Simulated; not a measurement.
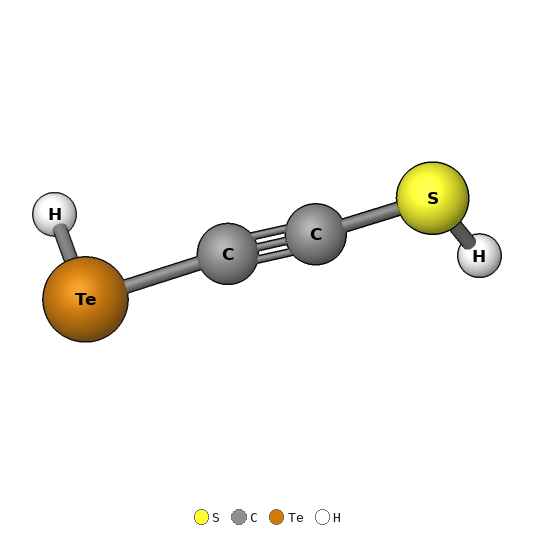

The picture shows the input geometry.

The calculation was set up as follows.

```yaml
crystal:
  periodic: [false, false, false]
  atoms:
    - {symbol: S, position_ang: [2.369432, 0.453996, -0.048649]}
    - {symbol: C, position_ang: [0.773101, -0.023988, 0.030109]}
    - {symbol: C, position_ang: [-0.378997, -0.365037, 0.207325]}
    - {symbol: Te, position_ang: [-2.215225, -1.130214, 0.443818]}
    - {symbol: H, position_ang: [2.434371, 0.657036, -1.380072]}
    - {symbol: H, position_ang: [-2.940582, 0.344105, 0.701369]}
basis:
  gaussian: {orbitals: def2-SVP}
hamiltonian: {xc: {name: r2SCAN}}
md: {timestep: 2 fs, n_steps: 30, ensemble: nvt_langevin, temperature: 1500, initial_velocities: maxwell_boltzmann, friction: 0.01, seed: 90}
```

It was started with:

```sh
dft run in.yaml --threads 2 --pin off --events-out ev --progress --plain --max-ram 4352MiB
```

What the program printed (its end):

```
mean field -20227.23507044 eV, -743.3371783264 hartree, gradient 1.8e-5 eV, S^2 0.000000; 1 other end points of the search recorded, 0 dependent functions left out
the calculation of the forces begins
reference -20227.23507897 eV, -743.3371786396 hartree; 27, 27 occupied and 55, 55 virtual orbitals, 957 factors
md step    30: t =    60.00 fs  T =   600.3 K  F+E_penalty+E_count = -20227.23507044 eV  E_kin = 0.465531 eV  (31 SCF iters)
Total energy: -20227.23507897 eV, -743.3371786396 hartree
Atom 0 at     2.603101     0.223333    -0.020385 Å, force    -1.529362    -0.185415     0.154509 eV/Å
Atom 1 at     0.882492    -0.081829     0.071385 Å, force     6.125324     1.347565    -0.381269 eV/Å
Atom 2 at    -0.257222    -0.392180     0.119714 Å, force    -6.150019    -1.344520     0.652308 eV/Å
Atom 3 at    -2.236925    -1.069829     0.456568 Å, force    -0.384471     2.173246    -0.084471 eV/Å
Atom 4 at     2.445129     1.454453    -0.553364 Å, force     0.121942     0.069321    -0.104294 eV/Å
Atom 5 at    -3.372386     0.633323     0.628235 Å, force     1.816587    -2.060197    -0.236783 eV/Å
Dipole moment:    -0.046857     0.159901    -0.049665 e Å
```

The calculation finished and met its thresholds.

Run time: the calculation behind this (6 atoms in its input) took 70 s of wall time on 2 threads of Arm Neoverse V1. The host was shared, and the program was a development build.
